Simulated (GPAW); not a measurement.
**Excited-state calculation of BPH2O (part 1 of 2)**

- system: BPH2O
- method: DELTA-SCF (RPBE)/sz(dzp), UKS, scalar-relativistic datasets (GPAW 26.7.0)

The geometry comes from this level: GFN2-xTB.

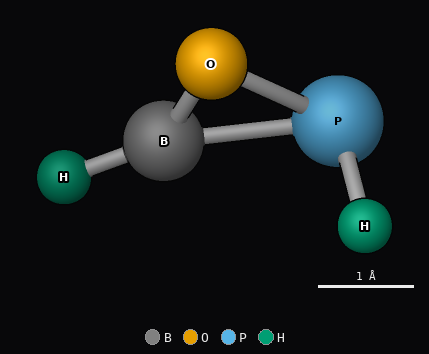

Fig. 1: The structure (ball-and-stick view, seen at a tilt).

### Input file (mom.py)
```python
from ase.io import read
from gpaw import GPAW
from gpaw.directmin.tools import excite
from gpaw.mom import prepare_mom_calculation

mol = read('BH2OP.sdf')
mol.set_cell([13.0, 13.0, 13.0])
mol.center()

gpaw_calc = GPAW(mode='lcao',
                 h=0.2,
                 maxiter=100,
                 basis='sz(dzp)',
                 spinpol=True,
                 occupations={'name': 'fixed-uniform'},
                 symmetry='off',
                 nbands='nao',
                 xc='RPBE',
                 txt='-')
mol.calc = gpaw_calc
e0 = mol.get_potential_energy()
gpaw_calc.write('gs.gpw', mode='all')

gaps = {}
for name, spins in [('mixed', (0, 0)), ('triplet', (0, 1))]:
    gpaw_calc = GPAW('gs.gpw', txt=f'{name}.txt')
    mol = gpaw_calc.get_atoms()
    f_sn = excite(gpaw_calc, 0, 0, spin=spins)
    prepare_mom_calculation(gpaw_calc, mol, f_sn)
    gaps[name] = mol.get_potential_energy() - e0
    print(f'{name:8} {gaps[name]:.3f} eV')
singlet = 2 * gaps['mixed'] - gaps['triplet']
print(f'Spin-purified singlet   {singlet:.3f} eV')
```

### File BH2OP.sdf
```

     RDKit          3D

  5  5  0  0  0  0  0  0  0  0999 V2000
   -0.3844   -0.5576   -0.2746 B   0  0  0  0  0  0  0  0  0  0  0  0
   -0.7776    0.1651    0.7518 O   0  0  0  0  0  0  0  0  0  0  0  0
    0.2631    1.1730   -0.2511 P   0  0  0  0  0  0  0  0  0  0  0  0
   -0.5552   -1.6293   -0.6596 H   0  0  0  0  0  0  0  0  0  0  0  0
    1.4541    0.8488    0.4336 H   0  0  0  0  0  0  0  0  0  0  0  0
  2  1  1  0
  3  2  1  0
  3  1  1  0
  4  1  1  0
  5  3  1  0
M  END
$$$$
```

Hardware: 1 thread of Intel Xeon @ 2.50GHz (Skylake/Cascade Lake), 189 GiB of memory available, shared host.

Launched with:
```bash
python3 -u mom.py | tee mom.out
```

### What the program printed
```
__  _  _
 | _ |_)|_||  |
 |__||  | ||/\| - 26.7.0

units:  Angstrom and eV
cores:  1
OpenMP: False

Versions:
  Python: 3.12.14
  ASE:    3.29.0
  Numpy:  2.5.5
  Scipy:  1.18.1
  Libxc:  7.0.0

Input parameters:
  mode=LCAO(),
  basis={'default': 'sz(dzp)'},
  h=0.2,
  maxiter=100,
  nbands='nao',
  occupations=Occupations(name='fixed-uniform'),
  spinpol=True,
  symmetry=Symmetry(point_group=False, time_reversal=False),
  xc=XC(name='RPBE')
         .-------------------------------.
        /|                               |
       / |                               |
      /  |                               |
     /   |                               |
    /    |                               |
   /     |                               |
  /      |                               |
 *       |                               |
 |       |                               |
 |       |                               |
 |       |        O     H                |
 |       |            P                  |
 |       |         B                     |
 |       |        H                      |
 |       |                               |
 |       .-------------------------------.
 |      /                               /
 |     /                               /
 |    /                               /
 |   /                               /
 |  /                               /
 | /                               /
 |/                               /
 *-------------------------------*

Atoms  # Å, Bohr magnetons
|   | symbol |        x |        y |        z |    initial magnetic moments |
|---|--------|----------|----------|----------|-----------------------------|
| 0 |      B | 5.777350 | 6.170550 | 6.179300 | ( 0.0000,  0.0000,  0.0000) |
| 1 |      O | 5.384150 | 6.893250 | 7.205700 | ( 0.0000,  0.0000,  0.0000) |
| 2 |      P | 6.424850 | 7.901150 | 6.202800 | ( 0.0000,  0.0000,  0.0000) |
| 3 |      H | 5.606550 | 5.098850 | 5.794300 | ( 0.0000,  0.0000,  0.0000) |
| 4 |      H | 7.615850 | 7.576950 | 6.887500 | ( 0.0000,  0.0000,  0.0000) |

Unit cell  # Å
| periodic |         x |         y |         z |   lengths |    angles |
|----------|-----------|-----------|-----------|-----------|-----------|
|       no | 13.000000 |  0.000000 |  0.000000 | 13.000000 | 90.000000 |
|       no |  0.000000 | 13.000000 |  0.000000 | 13.000000 | 90.000000 |
|       no |  0.000000 |  0.000000 | 13.000000 | 13.000000 | 90.000000 |

Number of symmetries: 1
Symmetry operations  # r_c * U_cc + t_c -> r_c
|   | kind |            matrix            |
|---|------|------------------------------|
| 0 |  E   |  1, 0, 0,  0, 1, 0,  0, 0, 1 |

BZ-sampling:
  Number of BZ points: 1
  Number of IBZ points: 1

  Monkhorst-Pack size: [1, 1, 1]
  Monkhorst-Pack shift: [0, 0, 0]

K-points  # in reciprocal-cell coordinates
|   |                                coordinates |     weight |
|---|--------------------------------------------|------------|
| 0 | (  0.00000000,   0.00000000,   0.00000000) | 1.00000000 |

basis functions: 14
Spin-components: 2 (collinear spins)
Bands:           14
Projectors:      21
Spin-degeneracy: 1
Datatype:        <class 'float'>

  Storage: CPU
  Wave functions: 3_136 bytes (3_136 per core)

Parallelization:
  kpt:    1
  domain: 1
  band:   1

Density:
  Valence electrons: 16.0
  Components: 2
  Grid points: [64 64 64]
  Charge: 0.0  # |e|

Potential:
  Grid points: [64 64 64]

species:
  B:
    name:    Boron
    Z:       5.0
    valence: 3
    core:    2
    charge:  0.0  # [|e|]
    file:    B.RPBE.gz
    compensation charges:
      type: gauss
      rc: 0.20  # [Å]
      lmax: 2
    cutoffs:
      filter: 1.14  # [Å]
      core: 1.38  # [Å]
    projectors
    | kind |    occ | energy [eV] | rcut [Å] |
    |------|--------|-------------|----------|
    |   2s |  2.000 |      -9.489 |    0.635 |
    |   2p |  1.000 |      -3.587 |    0.635 |
    |    s |        |      17.723 |    0.635 |
    |    p |        |      23.625 |    0.635 |
    |    d |        |       0.000 |    0.635 |

    LCAO basis set for B:
      Name: sz(dzp)
      File: B.dzp.basis.gz
      Number of radial functions: 2
      Number of spherical harmonics: 4
        l=0, rc=6.6719 Bohr: 2s-sz confined orbital
        l=1, rc=8.2188 Bohr: 2p-sz confined orbital
      Number of RI-basis functions 0

  O:
    name:    Oxygen
    Z:       8.0
    valence: 6
    core:    2
    charge:  0.0  # [|e|]
    file:    O.RPBE.gz
    compensation charges:
      type: gauss
      rc: 0.21  # [Å]
      lmax: 2
    cutoffs:
      filter: 1.17  # [Å]
      core: 0.83  # [Å]
    projectors
    | kind |    occ | energy [eV] | rcut [Å] |
    |------|--------|-------------|----------|
    |   2s |  2.000 |     -24.041 |    0.688 |
    |   2p |  4.000 |      -8.984 |    0.598 |
    |    s |        |       3.170 |    0.688 |
    |    p |        |      18.228 |    0.598 |
    |    d |        |       0.000 |    0.619 |

    LCAO basis set for O:
      Name: sz(dzp)
      File: O.dzp.basis.gz
      Number of radial functions: 2
      Number of spherical harmonics: 4
        l=0, rc=4.3438 Bohr: 2s-sz confined orbital
        l=1, rc=5.3906 Bohr: 2p-sz confined orbital
      Number of RI-basis functions 0

  P:
    name:    Phosphorus
    Z:       15.0
    valence: 5
    core:    10
    charge:  0.0  # [|e|]
    file:    P.RPBE.gz
    compensation charges:
      type: gauss
      rc: 0.30  # [Å]
      lmax: 2
    cutoffs:
      filter: 1.69  # [Å]
      core: 1.81  # [Å]
    projectors
    | kind |    occ | energy [eV] | rcut [Å] |
    |------|--------|-------------|----------|
    |   3s |  2.000 |     -13.955 |    0.953 |
    |   3p |  3.000 |      -5.495 |    0.953 |
    |    s |        |      13.257 |    0.953 |
    |    p |        |      21.717 |    0.953 |
    |    d |        |       0.000 |    0.953 |

    LCAO basis set for P:
      Name: sz(dzp)
      File: P.dzp.basis.gz
      Number of radial functions: 2
      Number of spherical harmonics: 4
        l=0, rc=6.0938 Bohr: 3s-sz confined orbital
        l=1, rc=7.7031 Bohr: 3p-sz confined orbital
      Number of RI-basis functions 0

  H:
    name:    Hydrogen
    Z:       1.0
    valence: 1
    core:    0
    charge:  0.0  # [|e|]
    file:    H.RPBE.gz
    compensation charges:
      type: gauss
      rc: 0.15  # [Å]
      lmax: 2
    cutoffs:
      filter: 0.85  # [Å]
      core: 0.53  # [Å]
    projectors
    | kind |    occ | energy [eV] | rcut [Å] |
    |------|--------|-------------|----------|
    |   1s |  1.000 |      -6.572 |    0.476 |
    |    s |        |      20.639 |    0.476 |
    |    p |        |       0.000 |    0.476 |

    LCAO basis set for H:
      Name: sz(dzp)
      File: H.dzp.basis.gz
      Number of radial functions: 1
      Number of spherical harmonics: 1
        l=0, rc=6.4219 Bohr: 1s-sz confined orbital
      Number of RI-basis functions 0

Reference energy: -12045.794317  # eV

eigensolver:
  <gpaw.new.lcao.eigensolver.LCAOEigensolver object at 0x7fd5403b2750>
density mixing:
  MSR1-Mixer
  Pratt-step length: 0.05
  Maximum mixing coefficient: 0.75
  Old densities: 10
  SVD Regularization: 0.005
  Good broyden scale: 1.0
  Trust region scale: 1.0
  Backstep threshold: 4.0
  History deletion threshold: 6.0
  Fourier metric: weight=20.0, sigma=0.015

occupation numbers:
  Fixed-uniform occupations:
  [[1. 1. 1. 1. 1. 1. 1. 1. 0. 0. 0. 0. 0. 0.]
   [1. 1. 1. 1. 1. 1. 1. 1. 0. 0. 0. 0. 0. 0.]]

FastPoissonSolver using
    Stencil: 6*3+1=19 point O(h^6) finite-difference Laplacian
    FFT axes: []
    FST axes: [np.int64(0), np.int64(1), np.int64(2)]

xc functional:
  name: RPBE with 2 nearest neighbor stencil
interpolation: tri-quintic # 5. degree polynomial

         .-------------------------------.
        /|                               |
       / |                               |
      /  |                               |
     /   |                               |
    /    |                               |
   /     |                               |
  /      |                               |
 *       |                               |
 |       |                               |
 |       |                               |
 |       |        O     H                |
 |       |            P                  |
 |       |         B                     |
 |       |        H                      |
 |       |                               |
 |       .-------------------------------.
 |      /                               /
 |     /                               /
 |    /                               /
 |   /                               /
 |  /                               /
 | /                               /
 |/                               /
 *-------------------------------*

Atoms  # Å, Bohr magnetons
|   | symbol |        x |        y |        z |    initial magnetic moments |
|---|--------|----------|----------|----------|-----------------------------|
| 0 |      B | 5.777350 | 6.170550 | 6.179300 | ( 0.0000,  0.0000,  0.0000) |
| 1 |      O | 5.384150 | 6.893250 | 7.205700 | ( 0.0000,  0.0000,  0.0000) |
| 2 |      P | 6.424850 | 7.901150 | 6.202800 | ( 0.0000,  0.0000,  0.0000) |
| 3 |      H | 5.606550 | 5.098850 | 5.794300 | ( 0.0000,  0.0000,  0.0000) |
| 4 |      H | 7.615850 | 7.576950 | 6.887500 | ( 0.0000,  0.0000,  0.0000) |

Unit cell  # Å
| periodic |         x |         y |         z |   lengths |    angles |
|----------|-----------|-----------|-----------|-----------|-----------|
|       no | 13.000000 |  0.000000 |  0.000000 | 13.000000 | 90.000000 |
|       no |  0.000000 | 13.000000 |  0.000000 | 13.000000 | 90.000000 |
|       no |  0.000000 |  0.000000 | 13.000000 | 13.000000 | 90.000000 |

Number of symmetries: 1
Symmetry operations  # r_c * U_cc + t_c -> r_c
|   | kind |            matrix            |
|---|------|------------------------------|
| 0 |  E   |  1, 0, 0,  0, 1, 0,  0, 0, 1 |

BZ-sampling:
  Number of BZ points: 1
  Number of IBZ points: 1

  Monkhorst-Pack size: [1, 1, 1]
  Monkhorst-Pack shift: [0, 0, 0]
```

Cost: the GPAW run behind this (5 atoms in its input) took 2.7 min (wall time) on one thread of Intel Xeon at 2.5 GHz (Skylake/Cascade Lake). The machine was shared with other jobs, which can slow a run.
